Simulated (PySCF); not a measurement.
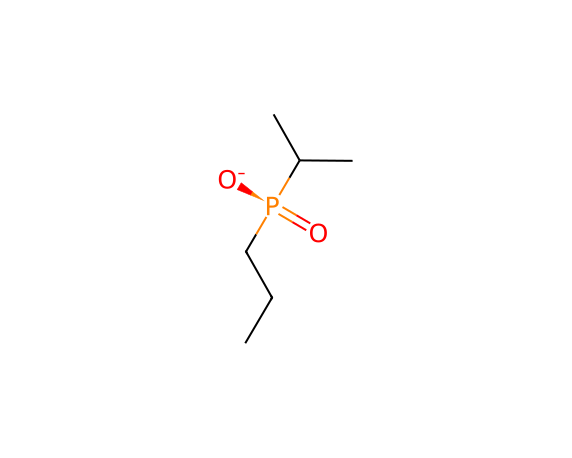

The species has charge −1 and is a spin singlet. The computed structure is the end point of a GFN2-xTB optimisation. No frequency run is at hand to confirm it as a minimum. Level of theory: PBE0/pcSseg-1, gas phase (PySCF 2.14.0).

What is the HOMO energy (Kohn–Sham orbital)?

−1.94 eV.

The geometry is semi-empirical. Around P such bond lengths and angles can be off by a tenth of an ångström or more and by several degrees, and values that hang on the shape move with them.

Run time: the PBE0/pcSseg-1 NMR shielding run behind this (23 atoms in its input) took 2.9 min on one thread (processor not recorded).
